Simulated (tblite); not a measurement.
Geometry relaxation, with input and output: C5H10F3NSi (part 1 of 2)

System: C5H10F3NSi.
Method: GFN2-xTB geometry optimisation, gas phase (tblite 0.8.0).

It belongs to a series of runs on one base structure; here: H on C replaced by CH2CF3.

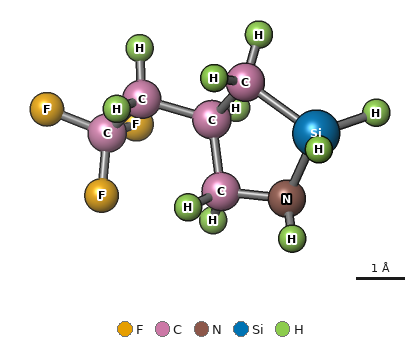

*The input geometry (ball-and-stick view, seen at a tilt).*

Key numbers

```json
{"quantity": "outcome", "value": "converged"}
{"quantity": "total energy", "value": "−944.2321 eV"}
{"quantity": "hardware", "value": "1 CPU thread, shared host"}
{"quantity": "wall time", "value": "0.77 s"}
{"quantity": "peak memory", "value": "0.18 GiB"}
```

Input
```
{"job": {"kind": "relax", "xc": "GFN2-xTB", "basis": "xTB"}, "charge": 0, "multiplicity": 1}
F      3.713100    -0.902900     0.053900
C      2.460000    -0.802000    -0.486300
F      2.522500     0.121800    -1.447400
F      2.170500    -1.986800    -1.052200
C      1.459600    -0.442100     0.604000
C      0.004500    -0.420100     0.099900
C     -0.252900     0.608300    -1.033200
N     -1.707800     0.763100    -1.116300
Si    -2.528500     0.550200     0.384500
C     -0.977500    -0.084500     1.264100
H      1.543400    -1.165200     1.415100
H      1.724900     0.535600     1.013100
H     -0.248300    -1.419300    -0.268500
H      0.215500     1.569400    -0.792700
H      0.141300     0.266600    -1.985900
H     -1.956900     1.649200    -1.538900
H     -3.587700    -0.465900     0.228300
H     -2.955400     1.879900     0.867800
H     -0.573200     0.715900     1.902700
H     -1.172100    -0.960500     1.884700
```

The first line tells a small driver script what to run in tblite; the rest is the geometry in Å.

Command:
```bash
OMP_NUM_THREADS=1 python <driver script> task.json out
```

Log
```
step      E/eV     max force
  0    -944.00509    0.871
  1    -944.05041    0.600
  2    -944.08423    0.533
  3    -944.10430    0.486
  4    -944.12743    0.365
  5    -944.14693    0.312
  6    -944.16819    0.300
  7    -944.18303    0.266
  8    -944.19163    0.195
  9    -944.19756    0.170
 10    -944.20360    0.180
 11    -944.20957    0.219
 12    -944.21480    0.163
 13    -944.21862    0.126
 14    -944.22091    0.090
 15    -944.22211    0.087
 16    -944.22282    0.123
 17    -944.22347    0.067
 18    -944.22418    0.056
 19    -944.22501    0.045
 20    -944.22535    0.045
 21    -944.22578    0.045
 22    -944.22613    0.041
 23    -944.22653    0.041
 24    -944.22686    0.040
 25    -944.22717    0.039
 26    -944.22743    0.043
 27    -944.22768    0.047
 28    -944.22794    0.047
 29    -944.22823    0.052
 30    -944.22852    0.046
 31    -944.22874    0.032
 32    -944.22892    0.027
 33    -944.22911    0.041
 34    -944.22937    0.056
 35    -944.22969    0.058
 36    -944.22999    0.041
 37    -944.23023    0.030
 38    -944.23044    0.033
 39    -944.23067    0.043
 40    -944.23091    0.040
 41    -944.23113    0.030
 42    -944.23134    0.046
 43    -944.23154    0.049
 44    -944.23171    0.034
 45    -944.23183    0.021
 46    -944.23191    0.016
 47    -944.23196    0.020
 48    -944.23200    0.018
 49    -944.23204    0.016
 50    -944.23207    0.012
 51    -944.23210    0.012
 52    -944.23211    0.010
 53    -944.23213    0.008
```

Trajectory as extended XYZ (Å, eV, eV/Å), 24 of the 54 frames kept, from step=0 to step=53
```
20
Properties=species:S:1:pos:R:3:forces:R:3 step=0 energy=-944.00509
F     3.7131   -0.9029    0.0539   -0.5240  -0.0390  -0.5050
C     2.4600   -0.8020   -0.4863   -0.0150  -0.0780   0.8670
F     2.5225    0.1218   -1.4474    0.2330  -0.1940  -0.0900
F     2.1705   -1.9868   -1.0522    0.2780   0.3170  -0.0380
C     1.4596   -0.4421    0.6040   -0.3610   0.2150  -0.1000
C     0.0045   -0.4201    0.0999   -0.2840   0.3500   0.3510
C    -0.2529    0.6083   -1.0332   -0.4320  -0.2340   0.7130
N    -1.7078    0.7631   -1.1163    0.2290   0.5070  -0.1910
Si   -2.5285    0.5502    0.3845   -0.2510  -0.0360   0.0010
C    -0.9775   -0.0845    1.2641    0.3830  -0.0510  -0.1530
H     1.5434   -1.1652    1.4151    0.0990  -0.1400  -0.0750
H     1.7249    0.5356    1.0131    0.0970   0.0320  -0.1370
H    -0.2483   -1.4193   -0.2685   -0.0350   0.1120  -0.0780
H     0.2155    1.5694   -0.7927    0.1370  -0.0670   0.0640
H     0.1413    0.2666   -1.9859   -0.0270  -0.1080  -0.1550
H    -1.9569    1.6492   -1.5389    0.1430  -0.2960  -0.4800
H    -3.5877   -0.4659    0.2283    0.1640   0.2560   0.0590
H    -2.9554    1.8799    0.8678   -0.1240  -0.3030   0.1680
H    -0.5732    0.7159    1.9027    0.0450  -0.3880  -0.1860
H    -1.1721   -0.9605    1.8847    0.2470   0.1450  -0.0350
20
Properties=species:S:1:pos:R:3:forces:R:3 step=2 energy=-944.08423
F     3.6957   -0.9050    0.0366    0.1030  -0.0460   0.0760
C     2.4561   -0.8021   -0.4603   -0.2460   0.1250  -0.2130
F     2.5318    0.1121   -1.4481    0.0680  -0.0990   0.0800
F     2.1813   -1.9746   -1.0530    0.0310   0.0250   0.0160
C     1.4460   -0.4350    0.6046   -0.0530   0.0120   0.1570
C    -0.0066   -0.4118    0.1115    0.0030  -0.1010  -0.0650
C    -0.2639    0.6025   -1.0141    0.1270   0.1000  -0.1370
N    -1.7028    0.7770   -1.1157   -0.0960   0.1450   0.1340
Si   -2.5334    0.5497    0.3816    0.1350   0.0530  -0.0230
C    -0.9682   -0.0867    1.2585   -0.2560  -0.0100   0.0060
H     1.5466   -1.1693    1.4104   -0.0090   0.0000  -0.0780
H     1.7290    0.5380    1.0075    0.0380   0.1020  -0.0490
H    -0.2496   -1.4119   -0.2706   -0.0440   0.1340  -0.0070
H     0.2210    1.5646   -0.7893    0.0860  -0.1290   0.0970
H     0.1374    0.2633   -1.9851   -0.1610  -0.0310   0.2860
H    -1.9513    1.6426   -1.5640    0.1090  -0.0720  -0.5170
H    -3.5822   -0.4562    0.2307   -0.0140   0.0630   0.0200
H    -2.9615    1.8670    0.8760   -0.1470  -0.1900   0.2000
H    -0.5697    0.7015    1.8963    0.1490  -0.0680  -0.0050
H    -1.1609   -0.9550    1.8834    0.1780  -0.0120   0.0220
20
Properties=species:S:1:pos:R:3:forces:R:3 step=5 energy=-944.14693
F     3.6865   -0.9109    0.0337    0.0040   0.0340   0.2640
C     2.4364   -0.7933   -0.4567    0.2610  -0.1060  -0.1340
F     2.5454    0.1007   -1.4453   -0.1160   0.2580  -0.1090
F     2.1883   -1.9653   -1.0527   -0.2460  -0.1750  -0.0030
C     1.4314   -0.4251    0.6148    0.1880  -0.0310  -0.1960
C    -0.0176   -0.4082    0.1158    0.0470   0.0240  -0.0480
C    -0.2667    0.6080   -1.0027    0.0030   0.0780   0.0280
N    -1.7009    0.8114   -1.1040    0.0910   0.1280  -0.0500
Si   -2.5290    0.5571    0.3785   -0.0910   0.0710   0.0270
C    -0.9814   -0.0891    1.2558    0.1220  -0.0100   0.1090
H     1.5480   -1.1744    1.4007   -0.0510   0.0590   0.0690
H     1.7354    0.5523    0.9976   -0.0810  -0.0080   0.0400
H    -0.2581   -1.3959   -0.2764   -0.0560  -0.1380  -0.0520
H     0.2406    1.5491   -0.7727    0.1380   0.1130   0.0710
H     0.1172    0.2527   -1.9588    0.0340  -0.0870  -0.1220
H    -1.9330    1.6236   -1.6550    0.0190  -0.1860  -0.2050
H    -3.5797   -0.4402    0.2347   -0.0790  -0.0620  -0.0330
H    -2.9884    1.8330    0.9131   -0.1590   0.0550   0.2410
H    -0.5487    0.6811    1.8895    0.0240   0.1250   0.0470
H    -1.1308   -0.9559    1.8871   -0.0550  -0.1430   0.0550
20
Properties=species:S:1:pos:R:3:forces:R:3 step=7 energy=-944.18303
F     3.6821   -0.9130    0.0519   -0.1140   0.0170  -0.0170
C     2.4391   -0.7934   -0.4673    0.1290  -0.0720   0.1660
F     2.5467    0.1101   -1.4496   -0.0210   0.0270  -0.0320
F     2.1752   -1.9709   -1.0524   -0.0720   0.0490  -0.0110
C     1.4347   -0.4213    0.6090    0.0050  -0.0350  -0.1770
C    -0.0208   -0.4068    0.1141    0.0220   0.0050   0.0430
C    -0.2650    0.6188   -0.9965    0.0170  -0.0320   0.0830
N    -1.6945    0.8448   -1.0972    0.1150   0.0690   0.0340
Si   -2.5304    0.5680    0.3779   -0.0780   0.0290   0.0140
C    -0.9839   -0.0916    1.2619    0.2650  -0.0170  -0.0030
H     1.5450   -1.1720    1.3979   -0.0100   0.1230   0.0010
H     1.7336    0.5613    0.9932   -0.0880  -0.1390  -0.0150
H    -0.2682   -1.3935   -0.2837    0.0030  -0.0610  -0.0110
H     0.2649    1.5459   -0.7558    0.0960   0.1100  -0.0360
H     0.1047    0.2397   -1.9469    0.1050   0.0210  -0.2070
H    -1.9186    1.5956   -1.7352   -0.0510  -0.2290   0.0420
H    -3.5842   -0.4338    0.2347   -0.0050  -0.0260  -0.0560
H    -3.0201    1.8128    0.9586   -0.1020   0.0740   0.1830
H    -0.5318    0.6769    1.8889   -0.0900   0.0800   0.0310
H    -1.1137   -0.9669    1.8936   -0.1260   0.0070  -0.0320
20
Properties=species:S:1:pos:R:3:forces:R:3 step=9 energy=-944.19756
F     3.6777   -0.9131    0.0600    0.0120  -0.0290  -0.0800
C     2.4450   -0.7960   -0.4675   -0.1170   0.0380   0.0340
F     2.5457    0.1145   -1.4516    0.0560  -0.1180   0.0570
F     2.1656   -1.9713   -1.0529    0.0540   0.0850  -0.0230
C     1.4371   -0.4229    0.5992   -0.0840  -0.0200   0.0480
C    -0.0192   -0.4081    0.1131    0.0200  -0.0250  -0.0380
C    -0.2600    0.6225   -0.9943    0.1000  -0.0150  -0.0480
N    -1.6866    0.8584   -1.0898    0.0640  -0.0310   0.1490
Si   -2.5328    0.5741    0.3793    0.0450   0.0150   0.0710
C    -0.9744   -0.0926    1.2642   -0.0320   0.0410  -0.0590
H     1.5429   -1.1636    1.3971    0.0130   0.0480  -0.0060
H     1.7276    0.5571    0.9909   -0.0410  -0.0540  -0.0410
H    -0.2715   -1.3959   -0.2866    0.0230   0.0230   0.0150
H     0.2789    1.5501   -0.7521    0.0340  -0.0240  -0.0850
H     0.1056    0.2375   -1.9516    0.0490   0.1160  -0.0250
H    -1.9170    1.5732   -1.7625   -0.0750  -0.1480   0.0370
H    -3.5866   -0.4336    0.2311    0.0500   0.0280  -0.0520
H    -3.0374    1.8096    0.9859   -0.0320  -0.0350   0.0950
H    -0.5305    0.6814    1.8914   -0.0640   0.0160   0.0160
H    -1.1152   -0.9706    1.8940   -0.0750   0.0910  -0.0660
20
Properties=species:S:1:pos:R:3:forces:R:3 step=12 energy=-944.21480
F     3.6733   -0.9179    0.0596    0.0440  -0.0480   0.0130
C     2.4399   -0.7962   -0.4635    0.0080  -0.0200  -0.0930
F     2.5522    0.1076   -1.4487    0.0200   0.0540  -0.0160
F     2.1606   -1.9637   -1.0579    0.0130  -0.0920  -0.0380
C     1.4305   -0.4265    0.5945    0.0470   0.0160   0.1100
C    -0.0165   -0.4100    0.1078   -0.0270   0.0350   0.0010
C    -0.2434    0.6257   -0.9961   -0.0280   0.0430  -0.0290
N    -1.6680    0.8729   -1.0634   -0.0350   0.0030  -0.0030
Si   -2.5312    0.5841    0.3914    0.0130   0.0240   0.0100
C    -0.9687   -0.0869    1.2592   -0.1460   0.0540  -0.0110
H     1.5422   -1.1514    1.3988    0.0040  -0.1280   0.0930
H     1.7151    0.5496    0.9832    0.0210   0.1610   0.0150
H    -0.2730   -1.3968   -0.2890   -0.0060   0.0180  -0.0120
H     0.3023    1.5516   -0.7599    0.0460  -0.0450  -0.0370
H     0.1137    0.2511   -1.9622   -0.0140   0.0630   0.0360
H    -1.9262    1.5218   -1.7890   -0.0670  -0.0920   0.0430
H    -3.5809   -0.4280    0.2191    0.0630   0.0530  -0.0290
H    -3.0621    1.7984    1.0325    0.0440  -0.1030   0.0040
H    -0.5374    0.6877    1.8952    0.0170  -0.0310  -0.0310
H    -1.1275   -0.9624    1.8852   -0.0150   0.0370  -0.0260
20
Properties=species:S:1:pos:R:3:forces:R:3 step=14 energy=-944.22091
F     3.6728   -0.9235    0.0589   -0.0130  -0.0420   0.0040
C     2.4374   -0.7973   -0.4655    0.0740  -0.0470   0.0200
F     2.5570    0.1069   -1.4481   -0.0200   0.0610  -0.0100
F     2.1603   -1.9649   -1.0622   -0.0160  -0.0440  -0.0090
C     1.4295   -0.4264    0.5997    0.0630   0.0140  -0.0010
C    -0.0176   -0.4082    0.1068    0.0140   0.0340   0.0510
C    -0.2389    0.6294   -0.9970   -0.0560   0.0160   0.0510
N    -1.6623    0.8808   -1.0524   -0.0230   0.0050  -0.0510
Si   -2.5302    0.5899    0.3964   -0.0420   0.0090  -0.0620
C    -0.9745   -0.0816    1.2560    0.0470  -0.0110   0.0130
H     1.5424   -1.1543    1.4045   -0.0020  -0.0390   0.0300
H     1.7117    0.5565    0.9803    0.0210   0.0490   0.0170
H    -0.2742   -1.3948   -0.2910   -0.0070   0.0280  -0.0070
H     0.3158    1.5489   -0.7649    0.0380   0.0240   0.0060
H     0.1153    0.2603   -1.9638   -0.0280  -0.0050  -0.0200
H    -1.9339    1.4938   -1.8011   -0.0820  -0.0230  -0.0050
H    -3.5743   -0.4215    0.2122    0.0100   0.0080  -0.0310
H    -3.0706    1.7858    1.0538    0.0310  -0.0220   0.0150
H    -0.5385    0.6872    1.8944    0.0220   0.0030  -0.0200
H    -1.1324   -0.9564    1.8799   -0.0330  -0.0200   0.0100
20
Properties=species:S:1:pos:R:3:forces:R:3 step=16 energy=-944.22282
F     3.6728   -0.9282    0.0594    0.0110  -0.0420  -0.0210
C     2.4397   -0.7997   -0.4664   -0.0010  -0.0020   0.0400
F     2.5576    0.1096   -1.4477   -0.0100  -0.0220   0.0400
F     2.1592   -1.9677   -1.0641    0.0000   0.0310   0.0110
C     1.4326   -0.4256    0.6021    0.0060   0.0010  -0.0170
C    -0.0168   -0.4062    0.1086    0.0270   0.0140   0.0070
C    -0.2393    0.6322   -0.9956    0.0020   0.0120   0.0090
N    -1.6621    0.8846   -1.0516    0.0130  -0.0480   0.0400
Si   -2.5313    0.5925    0.3950    0.0160  -0.0200  -0.0280
C    -0.9752   -0.0803    1.2558    0.0390  -0.0130   0.0050
H     1.5423   -1.1570    1.4077    0.0050   0.0390  -0.0260
H     1.7118    0.5616    0.9801    0.0270  -0.0440   0.0020
H    -0.2751   -1.3919   -0.2920    0.0100   0.0370   0.0070
H     0.3228    1.5489   -0.7659   -0.0080   0.0240   0.0100
H     0.1135    0.2632   -1.9640   -0.0330  -0.0090   0.0070
H    -1.9411    1.4820   -1.8070   -0.0830   0.0430  -0.0800
H    -3.5718   -0.4189    0.2079   -0.0230  -0.0200  -0.0360
H    -3.0723    1.7797    1.0630    0.0180   0.0170   0.0190
H    -0.5370    0.6873    1.8932    0.0110   0.0140   0.0020
H    -1.1356   -0.9556    1.8788   -0.0260  -0.0100   0.0090
20
Properties=species:S:1:pos:R:3:forces:R:3 step=18 energy=-944.22418
F     3.6735   -0.9337    0.0589    0.0380  -0.0340  -0.0130
C     2.4413   -0.8015   -0.4649   -0.0330   0.0160  -0.0010
F     2.5574    0.1102   -1.4452    0.0100  -0.0340   0.0430
F     2.1579   -1.9677   -1.0647   -0.0030   0.0270   0.0100
C     1.4350   -0.4252    0.6022   -0.0230  -0.0010   0.0080
C    -0.0146   -0.4041    0.1099    0.0000   0.0090  -0.0310
C    -0.2388    0.6349   -0.9941    0.0250   0.0210  -0.0360
N    -1.6617    0.8872   -1.0513   -0.0100   0.0030  -0.0020
Si   -2.5315    0.5932    0.3932    0.0310  -0.0280   0.0330
C    -0.9731   -0.0802    1.2561   -0.0270   0.0110   0.0020
H     1.5424   -1.1559    1.4082    0.0090   0.0330  -0.0140
H     1.7134    0.5621    0.9800    0.0400  -0.0390   0.0030
H    -0.2752   -1.3881   -0.2924    0.0180   0.0160   0.0040
H     0.3274    1.5505   -0.7658   -0.0400   0.0120   0.0030
H     0.1104    0.2645   -1.9639   -0.0180  -0.0020   0.0260
H    -1.9497    1.4737   -1.8147   -0.0240  -0.0090  -0.0110
H    -3.5717   -0.4183    0.2027   -0.0190  -0.0150  -0.0320
H    -3.0731    1.7763    1.0713    0.0260   0.0000  -0.0020
H    -0.5353    0.6884    1.8927    0.0010   0.0020   0.0140
H    -1.1392   -0.9558    1.8786    0.0000   0.0130  -0.0030
20
Properties=species:S:1:pos:R:3:forces:R:3 step=21 energy=-944.22578
F     3.6782   -0.9445    0.0554   -0.0240  -0.0050   0.0080
C     2.4422   -0.8035   -0.4619    0.0160  -0.0150   0.0000
F     2.5584    0.1092   -1.4383    0.0260   0.0220  -0.0160
F     2.1560   -1.9665   -1.0647   -0.0330  -0.0160  -0.0040
C     1.4366   -0.4245    0.6039    0.0090   0.0060  -0.0040
C    -0.0127   -0.3993    0.1095   -0.0070   0.0070   0.0060
C    -0.2392    0.6397   -0.9956   -0.0300  -0.0020   0.0090
N    -1.6640    0.8862   -1.0522   -0.0120   0.0050   0.0120
Si   -2.5301    0.5896    0.3938   -0.0300  -0.0010   0.0000
C    -0.9729   -0.0783    1.2563    0.0130   0.0060  -0.0030
H     1.5437   -1.1535    1.4096   -0.0120  -0.0060   0.0190
H     1.7217    0.5596    0.9819    0.0270   0.0080   0.0110
H    -0.2721   -1.3826   -0.2923    0.0060  -0.0120  -0.0140
H     0.3247    1.5556   -0.7671   -0.0340   0.0280  -0.0070
H     0.1064    0.2664   -1.9635    0.0210  -0.0020  -0.0190
H    -1.9646    1.4668   -1.8160    0.0270  -0.0230  -0.0020
H    -3.5727   -0.4196    0.1924    0.0020   0.0050  -0.0100
H    -3.0655    1.7740    1.0745    0.0090  -0.0040   0.0010
H    -0.5349    0.6897    1.8937   -0.0110  -0.0050   0.0150
H    -1.1444   -0.9536    1.8776    0.0350   0.0030  -0.0020
20
Properties=species:S:1:pos:R:3:forces:R:3 step=23 energy=-944.22653
F     3.6790   -0.9507    0.0550   -0.0400  -0.0080   0.0060
C     2.4430   -0.8053   -0.4615   -0.0020  -0.0060   0.0100
F     2.5619    0.1100   -1.4357    0.0210  -0.0040  -0.0110
F     2.1516   -1.9670   -1.0649   -0.0190   0.0060  -0.0070
C     1.4375   -0.4236    0.6047    0.0220   0.0050  -0.0050
C    -0.0129   -0.3963    0.1088    0.0310  -0.0030   0.0240
C    -0.2413    0.6427   -0.9966   -0.0070  -0.0190   0.0280
N    -1.6663    0.8873   -1.0508    0.0010   0.0000  -0.0160
Si   -2.5312    0.5876    0.3950   -0.0210   0.0100  -0.0270
C    -0.9731   -0.0765    1.2563    0.0340  -0.0130  -0.0020
H     1.5432   -1.1523    1.4117   -0.0210   0.0010  -0.0040
H     1.7289    0.5588    0.9836    0.0000   0.0040  -0.0020
H    -0.2699   -1.3808   -0.2938    0.0020   0.0140  -0.0020
H     0.3201    1.5604   -0.7678   -0.0270   0.0120  -0.0160
H     0.1057    0.2668   -1.9637    0.0080   0.0220  -0.0060
H    -1.9685    1.4601   -1.8199    0.0200  -0.0220   0.0100
H    -3.5734   -0.4197    0.1861   -0.0050  -0.0020   0.0010
H    -3.0618    1.7715    1.0775   -0.0110   0.0130   0.0120
H    -0.5351    0.6896    1.8959   -0.0120   0.0070   0.0040
H    -1.1426   -0.9521    1.8769    0.0280  -0.0170   0.0030
20
Properties=species:S:1:pos:R:3:forces:R:3 step=25 energy=-944.22717
F     3.6770   -0.9568    0.0559   -0.0080  -0.0230   0.0110
C     2.4430   -0.8069   -0.4612   -0.0200   0.0080  -0.0040
F     2.5668    0.1103   -1.4344    0.0070  -0.0270   0.0010
F     2.1458   -1.9668   -1.0658   -0.0050   0.0190  -0.0100
C     1.4391   -0.4224    0.6049    0.0050   0.0060   0.0070
C    -0.0114   -0.3940    0.1091    0.0240   0.0040   0.0070
C    -0.2427    0.6446   -0.9961    0.0240  -0.0030   0.0060
N    -1.6674    0.8894   -1.0491    0.0110  -0.0270  -0.0200
Si   -2.5332    0.5871    0.3952    0.0190   0.0040  -0.0090
C    -0.9716   -0.0756    1.2562   -0.0020  -0.0120   0.0040
H     1.5413   -1.1507    1.4132   -0.0120   0.0010  -0.0170
H     1.7349    0.5585    0.9846   -0.0140   0.0090  -0.0090
H    -0.2682   -1.3785   -0.2955    0.0060   0.0280   0.0130
H     0.3153    1.5652   -0.7692   -0.0110  -0.0050  -0.0110
H     0.1058    0.2688   -1.9639   -0.0070   0.0330   0.0200
H    -1.9697    1.4506   -1.8260    0.0000  -0.0070   0.0060
H    -3.5744   -0.4195    0.1806   -0.0100  -0.0040   0.0090
H    -3.0611    1.7693    1.0835   -0.0140   0.0080   0.0050
H    -0.5360    0.6900    1.8983   -0.0090   0.0120  -0.0110
H    -1.1383   -0.9520    1.8764    0.0160  -0.0220   0.0030
```

Hardware: one thread of Arm Neoverse N1. The machine was shared with other jobs.
